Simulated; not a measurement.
# Cu-Rh-Cu stack of (111) layers: electron–phonon coupling and resistivity, part 2 of 4

Aim: how strongly do electrons couple to phonons in Cu-Rh-Cu stack of (111) layers, and what resistivity does that give?

DFT LDA, scalar-relativistic, plane waves, PAW; PAW set soft_1.

So far. Step 5 (Relaxing tightly for phonons): Little changed from the start: no atom moved by 0.005 Å and no cell edge by 0.1 %.

## (6) Phonons by linear response: q 2×2×1, k 8×8×1

Before any scattering is computed, the phonons show whether the structure is a minimum.

Contents of input.yaml:

```yaml
crystal:
  lattice:
    - [2.5340658457, -2.7225e-06, 0.0]
    - [-1.2670305651, 2.1945667585, 0.0]
    - [0.0, 0.0, 32.5757230251]
  atoms:
    - { symbol: Cu, position: [0.0, 0.0, 0.1706540077] }
    - { symbol: Rh, position: [0.3333333333, 0.6666666667, 0.2361860086] }
    - { symbol: Cu, position: [0.6666666667, 0.3333333333, 0.3017180095] }
  periodic: [true, true, false]
kpoints:
  mp_grid: { grid: [8, 8, 1] }
hamiltonian:
  xc: lda
  pseudopotentials: { kind: paw, paw: { folder: soft_1 }, xc_functional: pbe }
scf:
  occupations: { method: methfessel_paxton, width: 0.2 }
output:
  eigenvalues: true
phonons:
  method: dfpt
  qmesh: [2, 2, 1]
  temperatures: { t_max: 1000, t_step: 50 }
  qpath:
    path:
      - [0.0, 0.0, 0.0]
      - [0.5, 0.0, 0.0]
      - [0.33333333, 0.33333333, 0.0]
      - [0.0, 0.0, 0.0]
    npoints: 10
```

The run is started by

```console
$ dft run input.yaml --threads 4 --pin off --max-ram 12288MiB --backend cpu --events-out ev --progress --plain --runs-dir out
```

Numbers of over 12 decimals in the logs are rounded to 6 here.

The program printed:

```text
Warning: crystal.symmetry: narrowed to the stabiliser of the run's FFT grids — unitary ops 12 → 6. A phonons.method: dfpt run fills in the rows of the dynamical matrix that it does not solve by its symmetry operations, which is exact only for operations that map its FFT grids onto themselves: filled in by any other, the frequencies could depend on the order in which like atoms are typed, or, by more than the grids' own error, on where the crystal sits among the grids' points. Excluded: 6 operations. The run can therefore solve more perturbations, solve them on more k-points, or both, and cost more. [rest of the remark cut]
[...]
Crystal: 3 atoms, lattice volume = 181.159 Å³
Basis set: ecut = 420 eV, 3571 PW (Γ), exchange–correlation on 36×36×450 points (8 copies of the dense FFT grid, shifted against one another)
Bands: 33, of which v1, the nominal top of the filled ones, is band 28 counted from 1 (27 counted from 0)
Symmetry: 12 space group operations
k-points: 10 of 64 (irreducible under 6 space group operations, time reversal used)
[...]
SCF iter   1: F=—  HF=-19391.708164 eV  |F-HF|=—  |Δ(HF+E_count)|=         —  Δρ=1.52e-1  dr2=3.52e1  ethr=3.10e-3  ⟨swp⟩=14.6  Hψ=2527  notcnv=0
[...]
SCF iter  17: F=-19388.446665 eV  HF=-19388.446665 eV  |F-HF|=2.29e-10  |Δ(HF+E_count)|=  6.55e-11  S|Δr|=    0.00e0  Δρ=4.91e-8  dr2=5.43e-12  ethr=1.00e-12  ⟨swp⟩=8.9  Hψ=2139  notcnv=0
SCF 1 converged in 17 iterations: F = -19388.446665 eV  dr2 = 5.43e-12
[...]
phonons: the bands overlap, so this run is a metal and interpolates without the dipole-dipole term. If the crystal is really an insulator or semiconductor, its LO-TO splitting is missing
NSCF: frozen V_eff on 10 k-points
WARN: eigensolver did not converge (k=9): 1 band(s) unlocked after 2 eigensolves, warm-restarted (20 sweeps on the last) at ethr=2.90e-12 eV (storage-precision floor; scheduled 1.00e-12 eV) (lowest unlocked band 32, counted from 0; max residual 1.14e-5 eV among the unlocked bands, 1.14e-5 eV over every band; other slots of this pass that fall short are told together in one closing line; warning suppressed until the next SCF loop or pass starts)
[...]
DFPT response loops at q = (0, 0, 0) (fractional): preconditioner auto → none (partly filled bands, converged f_vac=0.758); β = 0.50; Broyden in place of MSR1
[...]
SCF converged after 17 iterations
Stability not checked: this state was not tested for a lower state beside it, because cold or Methfessel-Paxton smearing, or corrected tetrahedra, fill the levels in a way that the test cannot read (fill_not_monotonic; see scf.lower_state_search)
Free energy (F): -19388.446665 eV
[...]
Internal energy: -19388.432982 eV  (E = F + TS)
E sigma→0 (E₀):  -19388.443245 eV
Entropy (-TS):   -0.013683 eV (-4.561 meV/atom)
Fermi energy:    -5.568926 eV
[...]
--- Band table (eV; the first three rows and the last of 10) ---
  k-point 0: bands = [... 24 lower, -7.0639, -6.9907, -6.9907, -6.4678, -5.2490, -5.2490, -5.1024, -0.4185, ... 1 higher]
  k-point 1: bands = [... 24 lower, -7.2977, -7.1544, -6.9314, -6.1569, -5.6334, -5.3318, -3.4667, 0.0278, ... 1 higher]
  k-point 2: bands = [... 24 lower, -7.2485, -7.2149, -6.2271, -6.1806, -5.5192, -4.2137, -1.4014, 1.3395, ... 1 higher]
  k-point 9: bands = [... 24 lower, -6.6525, -6.5075, -5.6519, -1.4075, -0.6610, -0.2661, 0.9784, 2.9584, ... 1 higher]
--- Phonons (Γ-DFPT): 6 representative perturbations + reference (Σ response iterations 45) ---
  ASR residual: 1.378e-4 → 0.000e0 eV/Å²; symmetrization residual: 3.240e-5 eV/Å²
  The last average, over the group as it would stand without the narrowing to the FFT grids, took up to 5.920e-6 eV/Å² of the zone centre's force constants
  ASR residual per site (eV/Å²): 1.20e-5 1.38e-4 1.79e-5
  Γ frequencies (cm⁻¹): 0.00 0.00 0.00 70.77 70.77 99.14 99.14 156.22 217.95
--- Phonons (arbitrary-q DFPT): 2 irreducible q on the 2×2×1 mesh ---
  q = [0.0000, 0.0000, 0.0000] (star 1, of the zone-centre solve; hermiticity 3.26e-6, symmetrization 1.63e-6, taken by the last average 5.96e-7): -0.00 0.00 0.00 70.77 70.77 99.14 99.14 156.22 217.95
  q = [0.0000, -0.5000, 0.0000] (star 3, 9 solved perturbations in 267 linear systems a pass and spin channel, the states on 34 of 64 k-point pairs; hermiticity 5.67e-7, symmetrization 2.19e-7, taken by the last average 2.40e-7): 53.46 117.71 128.36 134.99 160.84 176.03 203.93 205.09 281.21
  sum rule: each row above includes the acoustic sum rule's correction from the zone centre's row sums; it moved no ω² by more than (0.60 cm⁻¹)²
  mesh force constants: q→R imaginary residual 1.51e-17; ASR residual 1.378e-4 → 0.000e0 eV/Å²; symmetrization residual 1.066e-14 eV/Å²
  interpolated dispersion: 31 rows × 9 modes
  density of states and harmonic sums: on the 28×28×1 q-mesh, interpolated from the force constants of a 2×2×1 supercell (no non-analytic term)
  largest difference from the sums on the solved wave vectors: F 1.43e-1 eV, S 2.03e-4 and C_V 6.03e-5 eV/K
  zero-point energy: 0.082331 eV/cell   skipped modes (ω ≤ 0): 8, of them read as no rigid motion or as one in doubt: 5 (4.592e-2 modes/cell left out, lowest -9.88 cm⁻¹)   left out of the sums: 5.53e-3 of the cell's modes: C_V's classical limit lies that fraction below 3 k_B per atom; for a crystal, a wire or a layer, F and S can be off by more, and a phonons.interpolated_qmesh denser along its periods is the remedy for the sampling
```

Elapsed: 1.9 min, on 4 threads of Arm Neoverse V1, shared host; peak memory 0.9 GiB.

Numbers from this step:

```yaml
zero_point_energy: 0.08233 eV/cell
share_of_imaginary_modes_in_the_plain_interpolation_between_solved_wavevectors: 0.0045
highest_frequency_solved_or_plainly_interpolated: 281.2 cm⁻¹
```

Solved on the 2×2×1 mesh alone; all other wavevectors are interpolated. The phonon branches at the labelled points (cm⁻¹):

| point | branch 1 | branch 2 | branch 3 | branch 4 | branch 5 | branch 6 | branch 7 | branch 8 | branch 9 |
| --- | --- | --- | --- | --- | --- | --- | --- | --- | --- |
| Γ | 0 | 0 | 0 | 71 | 71 | 99 | 99 | 156 | 218 |
| M | 54 | 118 | 128 | 135 | 161 | 176 | 204 | 205 | 281 |
| K | 43 | 133 | 133 | 176 | 176 | 182 | 189 | 250 | 250 |
| Γ | 0 | 0 | 0 | 71 | 71 | 99 | 99 | 156 | 218 |

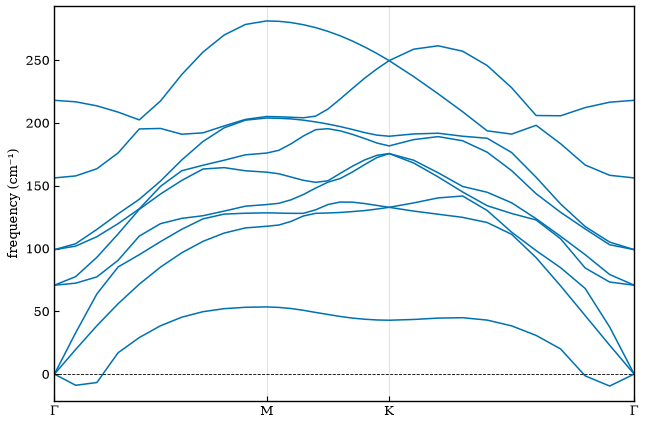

Phonon branches along the path.

Lowest modes at the softest wavevector of the mesh. Modes at q = (0.500, 0.500, 0.000), with each element's share of the kinetic energy:

```csv
mode,frequency (cm⁻¹),Cu %,Rh %
1,53.5,21,79
2,117.7,80,20
3,128.4,77,23
4,135.0,100,0
5,160.8,100,0
6,176.0,20,80
```

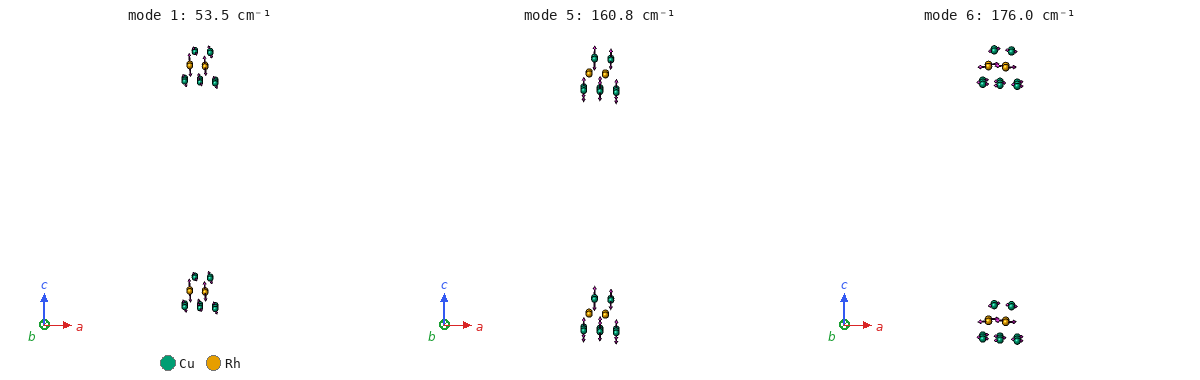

Displacement patterns of modes 1, 5 and 6 at q = (0.500, 0.500, 0.000); arrows are exaggerated. 2×2×2 cells are drawn. Some periodic images of atoms are drawn too.

Among the solved wavevectors the lowest mode, translations apart, is 53.5 cm⁻¹, so these are real on this k mesh.

## (7) Electron–phonon run: q 2×2×1, k 8×8×1, scattering 12×12×1

A first run on coarse meshes.

input.yaml, as its differences from that of step 6:

```diff
@@ -30 +30,6 @@
     npoints: 10
+  electrical_resistivity:
+    mesh: [12, 12, 1]
+    temperatures: [20.0, 50.0, 77.0, 100.0, 150.0, 200.0, 300.0, 400.0, 600.0, 800.0]
+  superconductivity: { mesh: [12, 12, 1], eliashberg_equations: false }
+  electron_occupations: "off"
```

The program printed:

```text
[the first part of the log is left out]
  E_nonlocal   = 2097.107181
  E_hartree    = 152960.797021
  E_xc         = -337.673852
  E_vxc        = -430.438367  (∫ρ·V_xc dr)
  E_paw        = -6976.356418  (= ΣΔE_a)
  E_vpaw       = -1786.305876  (= ΣTr[D̂ρ^β])
  E_aug_tail   = 0.001775  (compensation charges beyond the density's cutoff)
  E_ewald      = 140760.036856
  E_core_change = 1.521804  (= ΣΔE_core)
  E_smearing   = -0.013683  (= −TS)
  E_closure    = 0.000000  (closes the sum)
  Σ components = -19388.446665   (vs F -19388.446665, Δ=0.00e0)
--- Band table (eV; the first three rows and the last of 10) ---
  k-point 0: bands = ["-116.7162", "-116.7161", "-83.9188", "-74.5075", "-74.5075", "-74.5075", "-74.5075", "-74.4937", "-74.4931", "-51.7358", "-51.3936", "-51.3936", "-13.5538", "-11.9234", "-11.3931", "-8.4580", "-8.3880", "-8.3880", "-8.1659", "-7.9750", "-7.9750", "-7.9121", "-7.9121", "-7.0639", "-7.0639", "-6.9907", "-6.9907", "-6.4678", "-5.2490", "-5.2490", "-5.1024", "-0.4185", "-0.1813"]
  k-point 1: bands = ["-116.7145", "-116.7145", "-83.8955", "-74.5211", "-74.5210", "-74.5109", "-74.5109", "-74.4921", "-74.4915", "-51.7135", "-51.5474", "-51.4294", "-12.9930", "-11.5145", "-10.8957", "-8.8252", "-8.4412", "-8.3592", "-8.0153", "-7.9596", "-7.9458", "-7.8118", "-7.7329", "-7.5225", "-7.2977", "-7.1544", "-6.9314", "-6.1569", "-5.6334", "-5.3318", "-3.4667", "0.0278", "0.3413"]
  k-point 2: bands = ["-116.7106", "-116.7105", "-83.8388", "-74.5539", "-74.5539", "-74.5192", "-74.5192", "-74.4880", "-74.4877", "-51.9112", "-51.6593", "-51.5151", "-11.6888", "-10.7628", "-10.4063", "-8.9800", "-8.7668", "-8.3651", "-8.0934", "-7.9473", "-7.8534", "-7.5843", "-7.3109", "-7.2764", "-7.2485", "-7.2149", "-6.2271", "-6.1806", "-5.5192", "-4.2137", "-1.4014", "1.3395", "1.8706"]
  k-point 9: bands = ["-116.7038", "-116.7038", "-83.7409", "-74.5840", "-74.5839", "-74.5594", "-74.5593", "-74.4811", "-74.4811", "-52.2288", "-51.9574", "-51.5659", "-10.3071", "-9.8981", "-9.3721", "-9.2994", "-8.7137", "-8.4603", "-8.1232", "-7.9399", "-7.8698", "-7.8103", "-7.4160", "-6.7108", "-6.6525", "-6.5075", "-5.6519", "-1.4075", "-0.6610", "-0.2661", "0.9784", "2.9584", "3.1290"]
--- Phonons (Γ-DFPT): 6 representative perturbations + reference (Σ response iterations 43) ---
  ASR residual: 1.076e-4 → 0.000e0 eV/Å²; symmetrization residual: 2.813e-7 eV/Å²
  The last average, over the group as it would stand without the narrowing to the FFT grids, took up to 3.908e-8 eV/Å² of the zone centre's force constants
  ASR residual per site (eV/Å²): 1.31e-5 1.08e-4 1.30e-5
  Γ frequencies (cm⁻¹): 0.00 0.00 0.00 70.77 70.77 99.14 99.14 156.22 217.95
--- Phonons (arbitrary-q DFPT): 2 irreducible q on the 2×2×1 mesh ---
  q = [0.0000, 0.0000, 0.0000] (star 1, of the zone-centre solve; hermiticity 5.66e-8, symmetrization 1.17e-8, taken by the last average 3.93e-9): -0.00 -0.00 0.00 70.77 70.77 99.14 99.14 156.22 217.95
  q = [0.0000, -0.5000, 0.0000] (star 3, 9 solved perturbations in 267 linear systems a pass and spin channel, the states on 34 of 64 k-point pairs; hermiticity 2.90e-8, symmetrization 4.37e-9, taken by the last average 3.20e-9): 53.46 117.71 128.36 134.99 160.84 176.03 203.93 205.09 281.21
  sum rule: each row above includes the acoustic sum rule's correction from the zone centre's row sums; it moved no ω² by more than (0.53 cm⁻¹)²
  mesh force constants: q→R imaginary residual 1.51e-17; ASR residual 1.076e-4 → 0.000e0 eV/Å²; symmetrization residual 1.066e-14 eV/Å²
  interpolated dispersion: 31 rows × 9 modes
  density of states and harmonic sums: on the 28×28×1 q-mesh, interpolated from the force constants of a 2×2×1 supercell (no non-analytic term)
  largest difference from the sums on the solved wave vectors: F 1.43e-1 eV, S 2.03e-4 and C_V 6.03e-5 eV/K
  zero-point energy: 0.082331 eV/cell   skipped modes (ω ≤ 0): 8, of them read as no rigid motion or as one in doubt: 5 (4.592e-2 modes/cell left out, lowest -9.88 cm⁻¹)   left out of the sums: 5.53e-3 of the cell's modes: C_V's classical limit lies that fraction below 3 k_B per atom; for a crystal, a wire or a layer, F and S can be off by more, and a phonons.interpolated_qmesh denser along its periods is the remedy for the sampling
Error: electrical resistivity: the mode of lowest frequency at the wavevector [0.0000, 0.0833, 0.0000] is imaginary, -9.37 cm⁻¹ (written negative): every mode at the wavevectors of the force constants' own supercell is real, and this one is interpolated between them; take force constants of more repeats (phonons.supercell, under dfpt phonons.qmesh), or, with a block electrical_resistivity or superconductivity, name a file of force constants under which the crystal is stable (phonons.electron_phonon_force_constants)
The harmonic force constants that this run solved are whole in <dir>
```

The job ended after 1.9 min (4 threads; peak memory 0.9 GiB).

The run ended with an error.

The program's message: “electrical resistivity: the mode of lowest frequency at the wavevector [0.0000, 0.0833, 0.0000] is imaginary, -9.37 cm⁻¹ (written negative): every mode at the wavevectors of the force constants' own s …”

The run stops because a mode is imaginary on the scattering mesh, where no scattering rate is defined; denser k meshes, other smearings and, between solved wavevectors, finer q meshes show whether the instability is real.

(Part 2 of 4 ends here.)

[Logs are printed without paths, hosts, clocks, repeated set-up lines and the standing remarks that a program may print on its own settings, such as how far it seeks lower states.]

[Hosts, paths, dates, database ids (printed as entryN), source tags and the programs' standing remarks are cut or masked in the printed files.]
